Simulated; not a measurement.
C$_{2}$H$_{8}$AlNO: several calculations on one system

**1. Relaxation**

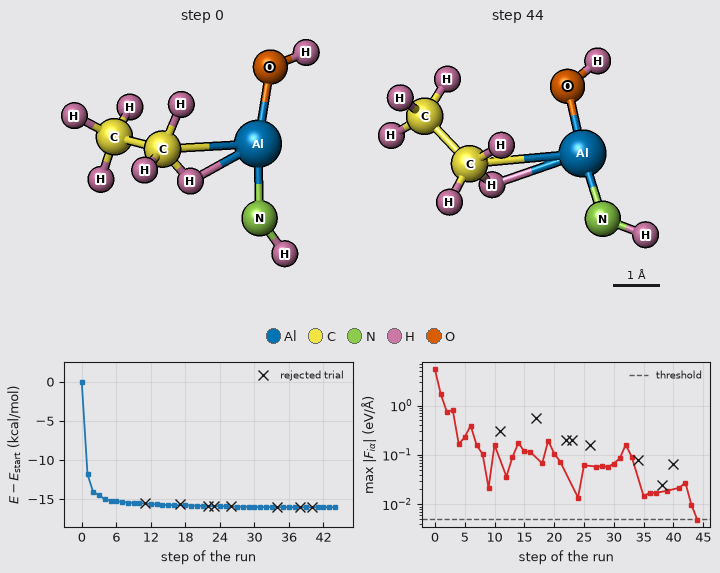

First and last geometry of a relaxation of C2H8AlNO (started from a transition state, displaced along its imaginary mode), with the history of the run. A ball-and-stick model, seen at a tilt.

All numbers below come from an electronic-structure code, RKS PBE0-D4/def2-TZVP.

Input
```yaml
crystal:
  periodic: [false, false, false]
  atoms:
    - {symbol: Al, position_ang: [-1.194529, -0.903033, 0.082608]}
    - {symbol: C, position_ang: [0.207521, 0.906582, 0.254339]}
    - {symbol: C, position_ang: [1.614530, 0.570789, -0.209485]}
    - {symbol: N, position_ang: [-1.811859, -0.250977, -1.303969]}
    - {symbol: H, position_ang: [-0.463057, 0.675176, -0.426585]}
    - {symbol: O, position_ang: [-0.768174, -1.847614, 1.461393]}
    - {symbol: H, position_ang: [0.021737, 1.983461, 0.329658]}
    - {symbol: H, position_ang: [0.068222, 0.551750, 1.327885]}
    - {symbol: H, position_ang: [1.697883, 0.793375, -1.273558]}
    - {symbol: H, position_ang: [1.873624, -0.484454, -0.074660]}
    - {symbol: H, position_ang: [2.363822, 1.158394, 0.327586]}
    - {symbol: H, position_ang: [-2.478167, -0.386748, -2.029987]}
    - {symbol: H, position_ang: [-1.131653, -2.766701, 1.534875]}
basis:
  gaussian: {orbitals: def2-TZVP}
hamiltonian: {xc: pbe0, dispersion: d4}
relax: {f_tol: 0.005, max_steps: 200}
```

Launched with:
```bash
dft run in.yaml --threads 8 --pin off --events-out ev --progress --plain --max-ram 19148MiB
```

> Did the run converge, and what did it change?

It converged. The largest move after the best rigid fit is that of H12, 1.56 Å. Largest moves by element: H 1.56 Å, N 1.02 Å, O 0.83 Å, C 0.54 Å, Al 0.31 Å. Near-neighbour distances that change, for instance: Al1–H5 1.812 → 2.160 Å, Al1–C2 2.296 → 2.551 Å, C2–H5 0.983 → 1.105 Å, O6–H13 0.991 → 0.956 Å. Among the angles between lasting bonds that change: Al1–N4–H12 144.0° → 125.7°, N4–Al1–O6 168.4° → 175.5°, H5–C2–H8 119.7° → 113.4°. The energy falls by 16.0 kcal/mol in 36 accepted moves (44 points after the start). The largest force component goes from 5.4 to 0.0049 eV/Å. The line search rejected the trial steps at points 11, 17, 22, 23, 26, 34, 38, 40 of the run, counted from 0.

**2. Relaxation**

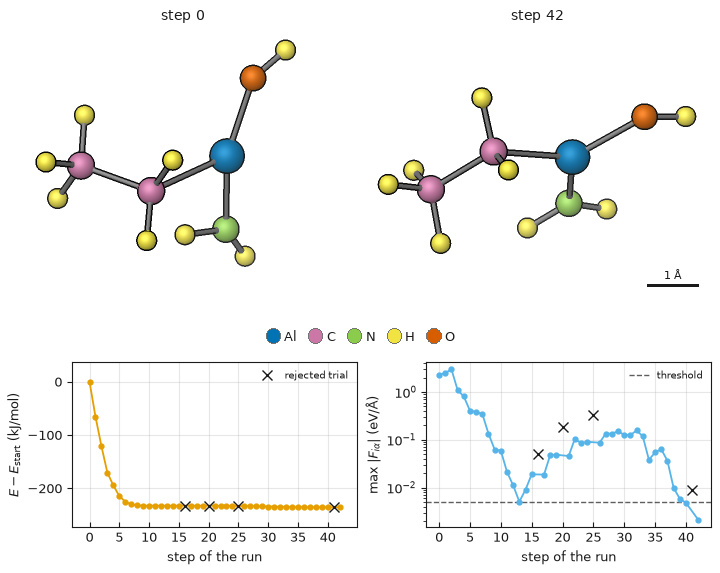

First and last geometry of a relaxation of C$_{2}$H$_{8}$AlNO (started from a transition state, displaced along its imaginary mode), with the history of the run. A ball-and-stick model, seen at a tilt.

Method: RKS PBE0-D4/def2-TZVP. Settings: force threshold 0.005 eV/Å; at most 200 steps.

**Did the run converge, and what did it change?**

It converged. The energy falls by 235.4 kJ/mol in 38 accepted moves (42 points after the start). The largest force component goes from 2.3 to 0.0021 eV/Å. The line search rejected the trial steps at points 16, 20, 25, 41 of the run, counted from 0. The forces were under the threshold at step 40 (counted from 0), but the run went on from there. The largest moves after the best rigid fit, 1.61 Å, are those of H atoms. By element the largest moves are H 1.61 Å, O 1.11 Å, C 0.85 Å, N 0.66 Å, Al 0.30 Å. Among the contacts that change: C–H 1.641 → 3.429 Å, H–N 1.174 → 1.007 Å, Al–C 2.013 → 1.950 Å, Al–N 1.712 → 1.772 Å. Among the angles between lasting bonds that change: Al–N–H 72.7° → 123.6°, N–Al–O 155.1° → 120.6°, C–Al–N 90.4° → 120.8°. Among other motions, groups turn about Al–C by about 85°. Cost: 2 min on 8 threads of Oxide Virtual Turin-like, on a shared host.

**3. Reaction**

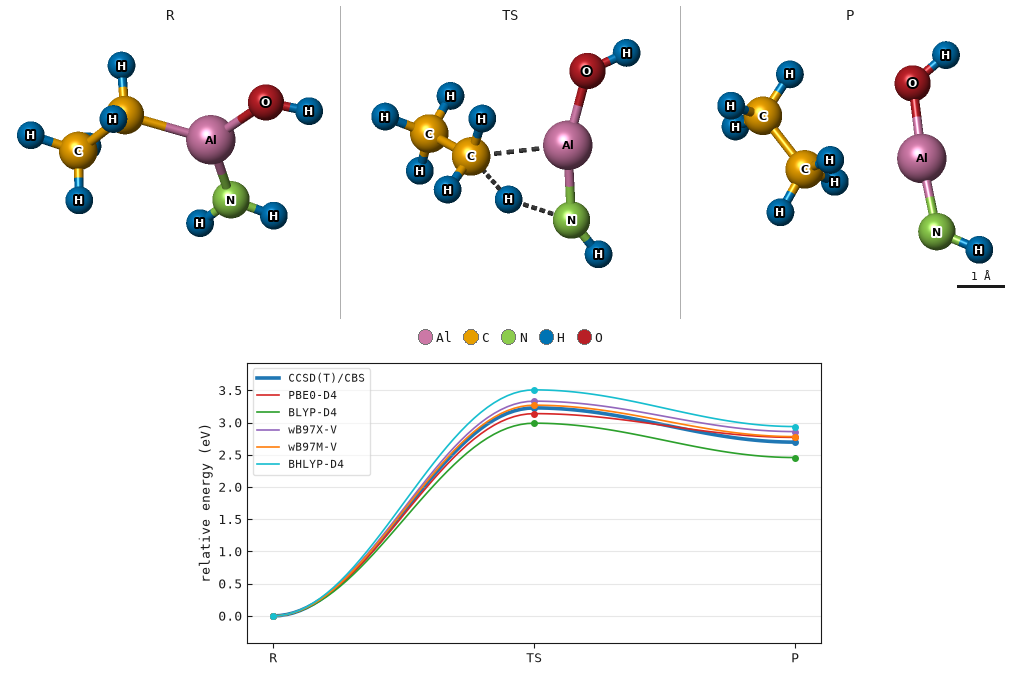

A reaction step of C2H8AlNO, with its energy diagram. The picture is a ball-and-stick view, seen face on. Dashed sticks mark bonds that form or break.

Stationary points at PBE0-D4/def2-TZVP, single-point energies with CCSD(T)/CBS, PBE0-D4, BLYP-D4, wB97X-V, wB97M-V, BHLYP-D4 (def2-TZVPP where no basis is named). The energies are electronic, without zero-point or thermal terms, and both ends are the minima reached downhill from the saddle, with any fragments still in contact. CCSD(T)/CBS stands for a frozen-core estimate: MP2 correlation extrapolated from def2-TZVPP and def2-QZVPP, CCSD(T) minus MP2 from the smaller set.

**Describe the step and its energetics.**

Counted by bonded pieces, R holds C₂H₈AlNO and P holds AlH₂NO + C₂H₆. From R over the saddle to P, a bond forms: C–H (3.43 → 1.31 → 1.11 Å). Bonds break: Al–C (1.95 → 2.15 → 2.55 Å), H–N (1.01 → 1.51 → 2.80 Å). The saddle has one imaginary mode, 1169i cm⁻¹. With CCSD(T)/CBS the barrier is 3.23 eV from R and 0.53 eV from P, and P lies 2.70 eV above R.

| level | barrier from R (eV) | barrier from P (eV) | P less R (eV) |
| --- | --- | --- | --- |
| CCSD(T)/CBS | 3.23 | 0.53 | 2.70 |
| PBE0-D4 | 3.14 | 0.37 | 2.77 |
| BLYP-D4 | 2.99 | 0.53 | 2.46 |
| wB97X-V | 3.33 | 0.47 | 2.86 |
| wB97M-V | 3.27 | 0.49 | 2.78 |
| BHLYP-D4 | 3.51 | 0.57 | 2.94 |

Against CCSD(T)/CBS, wB97M-V comes closest on the barrier from R (+0.04 eV) and BHLYP-D4 misses most (+0.28 eV).
